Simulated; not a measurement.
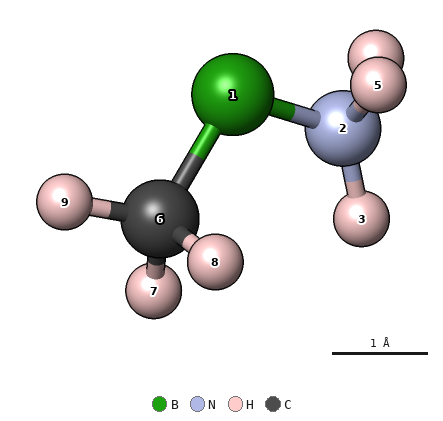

The starting structure (ball-and-stick view, seen at a tilt; atoms are numbered from 1 in the order of the input).

# Molecular dynamics of CH6BN (part 1 of 4)

System: CH6BN.
Method: RKS PBE0/def2-SVP.

It belongs to a series of runs on one base structure; here: dynamics from the highest image of the converged band. Figures and captions count atoms from 1; the log counts them from 0 in places.

## Input file
```yaml
crystal:
  periodic: [false, false, false]
  atoms:
    - { symbol: B, position_ang: [0.372739, -0.259505, -0.418139] }
    - { symbol: "N", position_ang: [0.687483, -0.104523, 1.06536] }
    - { symbol: H, position_ang: [-0.019984, 0.024441, 1.829144] }
    - { symbol: H, position_ang: [1.529994, -0.563125, 1.405116] }
    - { symbol: H, position_ang: [1.220973, 0.700328, 0.43273] }
    - { symbol: C, position_ang: [-1.161434, -0.032198, -0.649408] }
    - { symbol: H, position_ang: [-1.809602, -0.424833, 0.16266] }
    - { symbol: H, position_ang: [-1.304218, 1.067348, -0.685039] }
    - { symbol: H, position_ang: [-1.527352, -0.407932, -1.615523] }
basis:
  gaussian: { orbitals: def2-SVP }
hamiltonian:
  xc: pbe0
md:
  timestep: 0.5
  n_steps: 200
  ensemble: nve
  temperature: 100.0
  initial_velocities: maxwell_boltzmann
  seed: 4024
```

Launched with:
```bash
dft run input.yaml --threads 1 --pin off --max-ram 2048MiB --backend cpu --events-out ev --progress --plain --runs-dir out
```

## Output
```
Engine: dft, aarch64-unknown-linux-gnu
Functional definition: PBE0
  parameter a = 0.25
  parameter kappa = 0.804
  parameter beta = 0.06672455060314922
  exchange = (1 - a)*pbe_x(kappa = kappa, mu = beta*pi^2/3) + a*exact_x
  correlation = pbe_c(beta = beta)
821 factors; integrals over basis functions are off by at most 3.8e-4 eV
mean field evaluation 1: about -3284.4957 eV, gradient 5.3e1 eV
mean field evaluation 2: about -3282.2866 eV, gradient 6.0e1 eV
mean field evaluation 4: about -3291.2184 eV, gradient 2.4e0 eV
mean field evaluation 8: about -3291.2286 eV, gradient 9.9e-2 eV
mean field evaluation 16: about -3291.2286 eV, gradient 1.8e-5 eV
mean field -3291.22861013 eV, -120.9504205475 hartree, gradient 1.8e-5 eV, S^2 0.000000; 0 other end points of the search recorded, 0 dependent functions left out
the calculation of the forces begins
reference -3291.22863275 eV, -120.9504213785 hartree; 12, 12 occupied and 60, 60 virtual orbitals, 821 factors
md step     0: t =     0.00 fs  T =   100.0 K  F+E_penalty+E_count = -3291.22861013 eV  E_kin = 0.090482 eV  conserved = -3291.13812813 eV  (25 SCF iters)
these checks for a lower state are left out or cut short: starts, cluster_reference, orbital_swaps, neighbouring_geometries, increment
821 factors; integrals over basis functions are off by at most 3.8e-4 eV
mean field -3291.22475829 eV, -120.9502789950 hartree, gradient 6.0e-5 eV, S^2 0.000000; 0 other end points of the search recorded, 0 dependent functions left out
the calculation of the forces begins
reference -3291.22478096 eV, -120.9502798280 hartree; 12, 12 occupied and 60, 60 virtual orbitals, 821 factors
md step     1: t =     0.50 fs  T =    95.8 K  F+E_penalty+E_count = -3291.22475829 eV  E_kin = 0.086693 eV  conserved = -3291.13806523 eV  (26 SCF iters)
[... from here on the SCF iterations and repeated set-up lines of each step are left out, up to the last step ...]
md step     2: t =     1.00 fs  T =    84.4 K  F+E_penalty+E_count = -3291.21427541 eV  E_kin = 0.076401 eV  conserved = -3291.13787396 eV  (25 SCF iters)
md step     3: t =     1.50 fs  T =    69.2 K  F+E_penalty+E_count = -3291.20019199 eV  E_kin = 0.062575 eV  conserved = -3291.13761715 eV  (25 SCF iters)
md step     4: t =     2.00 fs  T =    54.3 K  F+E_penalty+E_count = -3291.18654495 eV  E_kin = 0.049161 eV  conserved = -3291.13738440 eV  (24 SCF iters)
md step     5: t =     2.50 fs  T =    43.9 K  F+E_penalty+E_count = -3291.17698079 eV  E_kin = 0.039723 eV  conserved = -3291.13725806 eV  (23 SCF iters)
md step     6: t =     3.00 fs  T =    40.0 K  F+E_penalty+E_count = -3291.17348246 eV  E_kin = 0.036205 eV  conserved = -3291.13727747 eV  (23 SCF iters)
md step     7: t =     3.50 fs  T =    42.4 K  F+E_penalty+E_count = -3291.17576070 eV  E_kin = 0.038338 eV  conserved = -3291.13742228 eV  (24 SCF iters)
md step     8: t =     4.00 fs  T =    48.6 K  F+E_penalty+E_count = -3291.18156062 eV  E_kin = 0.043935 eV  conserved = -3291.13762567 eV  (23 SCF iters)
md step     9: t =     4.50 fs  T =    55.1 K  F+E_penalty+E_count = -3291.18768993 eV  E_kin = 0.049883 eV  conserved = -3291.13780723 eV  (25 SCF iters)
md step    10: t =     5.00 fs  T =    59.0 K  F+E_penalty+E_count = -3291.19127508 eV  E_kin = 0.053371 eV  conserved = -3291.13790438 eV  (25 SCF iters)
md step    11: t =     5.50 fs  T =    58.4 K  F+E_penalty+E_count = -3291.19075830 eV  E_kin = 0.052870 eV  conserved = -3291.13788866 eV  (26 SCF iters)
md step    12: t =     6.00 fs  T =    53.7 K  F+E_penalty+E_count = -3291.18636663 eV  E_kin = 0.048600 eV  conserved = -3291.13776687 eV  (25 SCF iters)
md step    13: t =     6.50 fs  T =    46.9 K  F+E_penalty+E_count = -3291.18001582 eV  E_kin = 0.042442 eV  conserved = -3291.13757429 eV  (26 SCF iters)
md step    14: t =     7.00 fs  T =    41.3 K  F+E_penalty+E_count = -3291.17474815 eV  E_kin = 0.037383 eV  conserved = -3291.13736498 eV  (26 SCF iters)
md step    15: t =     7.50 fs  T =    40.5 K  F+E_penalty+E_count = -3291.17386681 eV  E_kin = 0.036668 eV  conserved = -3291.13719888 eV  (23 SCF iters)
md step    16: t =     8.00 fs  T =    47.4 K  F+E_penalty+E_count = -3291.17998408 eV  E_kin = 0.042859 eV  conserved = -3291.13712484 eV  (23 SCF iters)
md step    17: t =     8.50 fs  T =    63.1 K  F+E_penalty+E_count = -3291.19425687 eV  E_kin = 0.057094 eV  conserved = -3291.13716265 eV  (26 SCF iters)
md step    18: t =     9.00 fs  T =    87.1 K  F+E_penalty+E_count = -3291.21609026 eV  E_kin = 0.078799 eV  conserved = -3291.13729093 eV  (25 SCF iters)
md step    19: t =     9.50 fs  T =   117.2 K  F+E_penalty+E_count = -3291.24348621 eV  E_kin = 0.106037 eV  conserved = -3291.13744900 eV  (25 SCF iters)
md step    20: t =    10.00 fs  T =   150.8 K  F+E_penalty+E_count = -3291.27399960 eV  E_kin = 0.136445 eV  conserved = -3291.13755475 eV  (26 SCF iters)
md step    21: t =    10.50 fs  T =   186.2 K  F+E_penalty+E_count = -3291.30602743 eV  E_kin = 0.168497 eV  conserved = -3291.13753031 eV  (25 SCF iters)
md step    22: t =    11.00 fs  T =   224.0 K  F+E_penalty+E_count = -3291.34002404 eV  E_kin = 0.202696 eV  conserved = -3291.13732835 eV  (24 SCF iters)
md step    23: t =    11.50 fs  T =   267.8 K  F+E_penalty+E_count = -3291.37924331 eV  E_kin = 0.242295 eV  conserved = -3291.13694833 eV  (24 SCF iters)
md step    24: t =    12.00 fs  T =   324.2 K  F+E_penalty+E_count = -3291.42975609 eV  E_kin = 0.293317 eV  conserved = -3291.13643887 eV  (24 SCF iters)
md step    25: t =    12.50 fs  T =   402.1 K  F+E_penalty+E_count = -3291.49972095 eV  E_kin = 0.363838 eV  conserved = -3291.13588330 eV  (24 SCF iters)
md step    26: t =    13.00 fs  T =   511.5 K  F+E_penalty+E_count = -3291.59814474 eV  E_kin = 0.462771 eV  conserved = -3291.13537396 eV  (25 SCF iters)
md step    27: t =    13.50 fs  T =   661.5 K  F+E_penalty+E_count = -3291.73353023 eV  E_kin = 0.598538 eV  conserved = -3291.13499231 eV  (26 SCF iters)
md step    28: t =    14.00 fs  T =   859.7 K  F+E_penalty+E_count = -3291.91272197 eV  E_kin = 0.777914 eV  conserved = -3291.13480805 eV  (25 SCF iters)
md step    29: t =    14.50 fs  T =  1110.8 K  F+E_penalty+E_count = -3292.13996142 eV  E_kin = 1.005068 eV  conserved = -3291.13489360 eV  (26 SCF iters)
md step    30: t =    15.00 fs  T =  1415.3 K  F+E_penalty+E_count = -3292.41592102 eV  E_kin = 1.280593 eV  conserved = -3291.13532827 eV  (25 SCF iters)
md step    31: t =    15.50 fs  T =  1768.8 K  F+E_penalty+E_count = -3292.73662013 eV  E_kin = 1.600453 eV  conserved = -3291.13616682 eV  (25 SCF iters)
md step    32: t =    16.00 fs  T =  2160.9 K  F+E_penalty+E_count = -3293.09260953 eV  E_kin = 1.955222 eV  conserved = -3291.13738790 eV  (24 SCF iters)
md step    33: t =    16.50 fs  T =  2575.4 K  F+E_penalty+E_count = -3293.46910949 eV  E_kin = 2.330229 eV  conserved = -3291.13888012 eV  (23 SCF iters)
md step    34: t =    17.00 fs  T =  2991.7 K  F+E_penalty+E_count = -3293.84739987 eV  E_kin = 2.706920 eV  conserved = -3291.14047992 eV  (23 SCF iters)
md step    35: t =    17.50 fs  T =  3387.4 K  F+E_penalty+E_count = -3294.20704103 eV  E_kin = 3.065007 eV  conserved = -3291.14203408 eV  (23 SCF iters)
md step    36: t =    18.00 fs  T =  3740.8 K  F+E_penalty+E_count = -3294.52812733 eV  E_kin = 3.384711 eV  conserved = -3291.14341617 eV  (23 SCF iters)
md step    37: t =    18.50 fs  T =  4032.5 K  F+E_penalty+E_count = -3294.79317198 eV  E_kin = 3.648664 eV  conserved = -3291.14450785 eV  (24 SCF iters)
md step    38: t =    19.00 fs  T =  4247.8 K  F+E_penalty+E_count = -3294.98867402 eV  E_kin = 3.843470 eV  conserved = -3291.14520411 eV  (23 SCF iters)
md step    39: t =    19.50 fs  T =  4377.5 K  F+E_penalty+E_count = -3295.10633509 eV  E_kin = 3.960890 eV  conserved = -3291.14544479 eV  (23 SCF iters)
md step    40: t =    20.00 fs  T =  4419.1 K  F+E_penalty+E_count = -3295.14369651 eV  E_kin = 3.998463 eV  conserved = -3291.14523306 eV  (23 SCF iters)
md step    41: t =    20.50 fs  T =  4376.0 K  F+E_penalty+E_count = -3295.10410190 eV  E_kin = 3.959485 eV  conserved = -3291.14461715 eV  (22 SCF iters)
md step    42: t =    21.00 fs  T =  4257.8 K  F+E_penalty+E_count = -3294.99617675 eV  E_kin = 3.852501 eV  conserved = -3291.14367593 eV  (24 SCF iters)
md step    43: t =    21.50 fs  T =  4078.6 K  F+E_penalty+E_count = -3294.83291385 eV  E_kin = 3.690396 eV  conserved = -3291.14251776 eV  (22 SCF iters)
md step    44: t =    22.00 fs  T =  3856.0 K  F+E_penalty+E_count = -3294.63029627 eV  E_kin = 3.489019 eV  conserved = -3291.14127764 eV  (23 SCF iters)
md step    45: t =    22.50 fs  T =  3608.8 K  F+E_penalty+E_count = -3294.40546103 eV  E_kin = 3.265359 eV  conserved = -3291.14010232 eV  (23 SCF iters)
md step    46: t =    23.00 fs  T =  3354.8 K  F+E_penalty+E_count = -3294.17458613 eV  E_kin = 3.035457 eV  conserved = -3291.13912962 eV  (23 SCF iters)
md step    47: t =    23.50 fs  T =  3108.2 K  F+E_penalty+E_count = -3293.95085855 eV  E_kin = 2.812402 eV  conserved = -3291.13845609 eV  (23 SCF iters)
md step    48: t =    24.00 fs  T =  2879.0 K  F+E_penalty+E_count = -3293.74304733 eV  E_kin = 2.604943 eV  conserved = -3291.13810454 eV  (23 SCF iters)
md step    49: t =    24.50 fs  T =  2671.4 K  F+E_penalty+E_count = -3293.55516253 eV  E_kin = 2.417143 eV  conserved = -3291.13801931 eV  (24 SCF iters)
md step    50: t =    25.00 fs  T =  2485.8 K  F+E_penalty+E_count = -3293.38730135 eV  E_kin = 2.249210 eV  conserved = -3291.13809116 eV  (24 SCF iters)
md step    51: t =    25.50 fs  T =  2319.9 K  F+E_penalty+E_count = -3293.23733083 eV  E_kin = 2.099135 eV  conserved = -3291.13819619 eV  (23 SCF iters)
md step    52: t =    26.00 fs  T =  2171.2 K  F+E_penalty+E_count = -3293.10279252 eV  E_kin = 1.964554 eV  conserved = -3291.13823815 eV  (23 SCF iters)
md step    53: t =    26.50 fs  T =  2038.2 K  F+E_penalty+E_count = -3292.98239657 eV  E_kin = 1.844222 eV  conserved = -3291.13817408 eV  (22 SCF iters)
md step    54: t =    27.00 fs  T =  1921.6 K  F+E_penalty+E_count = -3292.87668212 eV  E_kin = 1.738660 eV  conserved = -3291.13802194 eV  (24 SCF iters)
md step    55: t =    27.50 fs  T =  1823.5 K  F+E_penalty+E_count = -3292.78773594 eV  E_kin = 1.649894 eV  conserved = -3291.13784171 eV  (23 SCF iters)
md step    56: t =    28.00 fs  T =  1746.8 K  F+E_penalty+E_count = -3292.71825552 eV  E_kin = 1.580557 eV  conserved = -3291.13769834 eV  (23 SCF iters)
md step    57: t =    28.50 fs  T =  1694.1 K  F+E_penalty+E_count = -3292.67052072 eV  E_kin = 1.532893 eV  conserved = -3291.13762734 eV  (23 SCF iters)
md step    58: t =    29.00 fs  T =  1666.8 K  F+E_penalty+E_count = -3292.64579568 eV  E_kin = 1.508169 eV  conserved = -3291.13762706 eV  (24 SCF iters)
md step    59: t =    29.50 fs  T =  1665.1 K  F+E_penalty+E_count = -3292.64428710 eV  E_kin = 1.506604 eV  conserved = -3291.13768267 eV  (24 SCF iters)
md step    60: t =    30.00 fs  T =  1688.3 K  F+E_penalty+E_count = -3292.66535592 eV  E_kin = 1.527567 eV  conserved = -3291.13778870 eV  (24 SCF iters)
md step    61: t =    30.50 fs  T =  1734.8 K  F+E_penalty+E_count = -3292.70763316 eV  E_kin = 1.569675 eV  conserved = -3291.13795826 eV  (24 SCF iters)
md step    62: t =    31.00 fs  T =  1802.2 K  F+E_penalty+E_count = -3292.76889610 eV  E_kin = 1.630673 eV  conserved = -3291.13822331 eV  (24 SCF iters)
md step    63: t =    31.50 fs  T =  1886.6 K  F+E_penalty+E_count = -3292.84569114 eV  E_kin = 1.707048 eV  conserved = -3291.13864355 eV  (25 SCF iters)
md step    64: t =    32.00 fs  T =  1981.9 K  F+E_penalty+E_count = -3292.93256329 eV  E_kin = 1.793225 eV  conserved = -3291.13933833 eV  (24 SCF iters)
md step    65: t =    32.50 fs  T =  2077.7 K  F+E_penalty+E_count = -3293.02049472 eV  E_kin = 1.879980 eV  conserved = -3291.14051493 eV  (25 SCF iters)
md step    66: t =    33.00 fs  T =  2157.1 K  F+E_penalty+E_count = -3293.09425094 eV  E_kin = 1.951815 eV  conserved = -3291.14243641 eV  (25 SCF iters)
md step    67: t =    33.50 fs  T =  2192.9 K  F+E_penalty+E_count = -3293.12934204 eV  E_kin = 1.984135 eV  conserved = -3291.14520750 eV  (26 SCF iters)
md step    68: t =    34.00 fs  T =  2148.4 K  F+E_penalty+E_count = -3293.09209256 eV  E_kin = 1.943886 eV  conserved = -3291.14820681 eV  (25 SCF iters)
md step    69: t =    34.50 fs  T =  1991.2 K  F+E_penalty+E_count = -3292.95096752 eV  E_kin = 1.801686 eV  conserved = -3291.14928161 eV  (25 SCF iters)
md step    70: t =    35.00 fs  T =  1728.5 K  F+E_penalty+E_count = -3292.70899135 eV  E_kin = 1.564011 eV  conserved = -3291.14498067 eV  (25 SCF iters)
md step    71: t =    35.50 fs  T =  1452.8 K  F+E_penalty+E_count = -3292.44897442 eV  E_kin = 1.314495 eV  conserved = -3291.13447940 eV  (25 SCF iters)
md step    72: t =    36.00 fs  T =  1334.1 K  F+E_penalty+E_count = -3292.33273894 eV  E_kin = 1.207110 eV  conserved = -3291.12562873 eV  (24 SCF iters)
md step    73: t =    36.50 fs  T =  1499.2 K  F+E_penalty+E_count = -3292.48555416 eV  E_kin = 1.356533 eV  conserved = -3291.12902092 eV  (24 SCF iters)
md step    74: t =    37.00 fs  T =  1897.5 K  F+E_penalty+E_count = -3292.85855028 eV  E_kin = 1.716856 eV  conserved = -3291.14169386 eV  (24 SCF iters)
md step    75: t =    37.50 fs  T =  2339.5 K  F+E_penalty+E_count = -3293.26830676 eV  E_kin = 2.116812 eV  conserved = -3291.15149505 eV  (24 SCF iters)
md step    76: t =    38.00 fs  T =  2659.1 K  F+E_penalty+E_count = -3293.55949339 eV  E_kin = 2.406013 eV  conserved = -3291.15348079 eV  (24 SCF iters)
md step    77: t =    38.50 fs  T =  2799.4 K  F+E_penalty+E_count = -3293.68334569 eV  E_kin = 2.532913 eV  conserved = -3291.15043270 eV  (24 SCF iters)
md step    78: t =    39.00 fs  T =  2787.1 K  F+E_penalty+E_count = -3293.66795118 eV  E_kin = 2.521836 eV  conserved = -3291.14611505 eV  (23 SCF iters)
md step    79: t =    39.50 fs  T =  2678.9 K  F+E_penalty+E_count = -3293.56634994 eV  E_kin = 2.423890 eV  conserved = -3291.14246036 eV  (24 SCF iters)
md step    80: t =    40.00 fs  T =  2527.1 K  F+E_penalty+E_count = -3293.42654757 eV  E_kin = 2.286588 eV  conserved = -3291.13995942 eV  (24 SCF iters)
md step    81: t =    40.50 fs  T =  2369.2 K  F+E_penalty+E_count = -3293.28220890 eV  E_kin = 2.143707 eV  conserved = -3291.13850198 eV  (24 SCF iters)
md step    82: t =    41.00 fs  T =  2227.1 K  F+E_penalty+E_count = -3293.15294592 eV  E_kin = 2.015124 eV  conserved = -3291.13782213 eV  (24 SCF iters)
md step    83: t =    41.50 fs  T =  2110.8 K  F+E_penalty+E_count = -3293.04753634 eV  E_kin = 1.909885 eV  conserved = -3291.13765172 eV  (24 SCF iters)
md step    84: t =    42.00 fs  T =  2022.3 K  F+E_penalty+E_count = -3292.96755717 eV  E_kin = 1.829798 eV  conserved = -3291.13775939 eV  (24 SCF iters)
md step    85: t =    42.50 fs  T =  1959.2 K  F+E_penalty+E_count = -3292.91067910 eV  E_kin = 1.772716 eV  conserved = -3291.13796335 eV  (24 SCF iters)
md step    86: t =    43.00 fs  T =  1917.7 K  F+E_penalty+E_count = -3292.87332726 eV  E_kin = 1.735184 eV  conserved = -3291.13814335 eV  (24 SCF iters)
md step    87: t =    43.50 fs  T =  1894.6 K  F+E_penalty+E_count = -3292.85247489 eV  E_kin = 1.714230 eV  conserved = -3291.13824482 eV  (24 SCF iters)
md step    88: t =    44.00 fs  T =  1887.9 K  F+E_penalty+E_count = -3292.84648497 eV  E_kin = 1.708220 eV  conserved = -3291.13826514 eV  (24 SCF iters)
md step    89: t =    44.50 fs  T =  1897.6 K  F+E_penalty+E_count = -3292.85517491 eV  E_kin = 1.716948 eV  conserved = -3291.13822662 eV  (24 SCF iters)
md step    90: t =    45.00 fs  T =  1924.5 K  F+E_penalty+E_count = -3292.87948592 eV  E_kin = 1.741335 eV  conserved = -3291.13815086 eV  (24 SCF iters)
md step    91: t =    45.50 fs  T =  1970.7 K  F+E_penalty+E_count = -3292.92113725 eV  E_kin = 1.783088 eV  conserved = -3291.13804904 eV  (24 SCF iters)
md step    92: t =    46.00 fs  T =  2038.5 K  F+E_penalty+E_count = -3292.98241122 eV  E_kin = 1.844480 eV  conserved = -3291.13793168 eV  (24 SCF iters)
md step    93: t =    46.50 fs  T =  2130.9 K  F+E_penalty+E_count = -3293.06593728 eV  E_kin = 1.928113 eV  conserved = -3291.13782453 eV  (24 SCF iters)
md step    94: t =    47.00 fs  T =  2250.7 K  F+E_penalty+E_count = -3293.17427808 eV  E_kin = 2.036510 eV  conserved = -3291.13776852 eV  (24 SCF iters)
md step    95: t =    47.50 fs  T =  2400.0 K  F+E_penalty+E_count = -3293.30932898 eV  E_kin = 2.171525 eV  conserved = -3291.13780363 eV  (24 SCF iters)
md step    96: t =    48.00 fs  T =  2579.3 K  F+E_penalty+E_count = -3293.47173543 eV  E_kin = 2.333772 eV  conserved = -3291.13796323 eV  (23 SCF iters)
md step    97: t =    48.50 fs  T =  2787.4 K  F+E_penalty+E_count = -3293.66041486 eV  E_kin = 2.522129 eV  conserved = -3291.13828537 eV  (23 SCF iters)
md step    98: t =    49.00 fs  T =  3020.7 K  F+E_penalty+E_count = -3293.87198863 eV  E_kin = 2.733147 eV  conserved = -3291.13884130 eV  (22 SCF iters)
md step    99: t =    49.50 fs  T =  3271.4 K  F+E_penalty+E_count = -3294.09973851 eV  E_kin = 2.959985 eV  conserved = -3291.13975367 eV  (23 SCF iters)
md step   100: t =    50.00 fs  T =  3526.3 K  F+E_penalty+E_count = -3294.33182576 eV  E_kin = 3.190630 eV  conserved = -3291.14119624 eV  (23 SCF iters)
md step   101: t =    50.50 fs  T =  3763.7 K  F+E_penalty+E_count = -3294.54883200 eV  E_kin = 3.405479 eV  conserved = -3291.14335282 eV  (23 SCF iters)
md step   102: t =    51.00 fs  T =  3951.1 K  F+E_penalty+E_count = -3294.72132942 eV  E_kin = 3.575041 eV  conserved = -3291.14628810 eV  (22 SCF iters)
md step   103: t =    51.50 fs  T =  4044.8 K  F+E_penalty+E_count = -3294.80950177 eV  E_kin = 3.659847 eV  conserved = -3291.14965458 eV  (23 SCF iters)
md step   104: t =    52.00 fs  T =  3997.4 K  F+E_penalty+E_count = -3294.76913501 eV  E_kin = 3.616907 eV  conserved = -3291.15222802 eV  (23 SCF iters)
md step   105: t =    52.50 fs  T =  3777.9 K  F+E_penalty+E_count = -3294.57008035 eV  E_kin = 3.418350 eV  conserved = -3291.15173070 eV  (24 SCF iters)
md step   106: t =    53.00 fs  T =  3406.2 K  F+E_penalty+E_count = -3294.22810276 eV  E_kin = 3.081973 eV  conserved = -3291.14613020 eV  (24 SCF iters)
md step   107: t =    53.50 fs  T =  2976.1 K  F+E_penalty+E_count = -3293.82983166 eV  E_kin = 2.692837 eV  conserved = -3291.13699440 eV  (24 SCF iters)
md step   108: t =    54.00 fs  T =  2625.4 K  F+E_penalty+E_count = -3293.50636740 eV  E_kin = 2.375541 eV  conserved = -3291.13082622 eV  (24 SCF iters)
```

The PBE0/def2-SVP dynamics run behind this (9 atoms in its input) needed 5.3 min of wall time on one thread of Arm Neoverse V2, with a peak memory of 0.13 GiB. The host was shared, so the time is rough. The program was a development build.
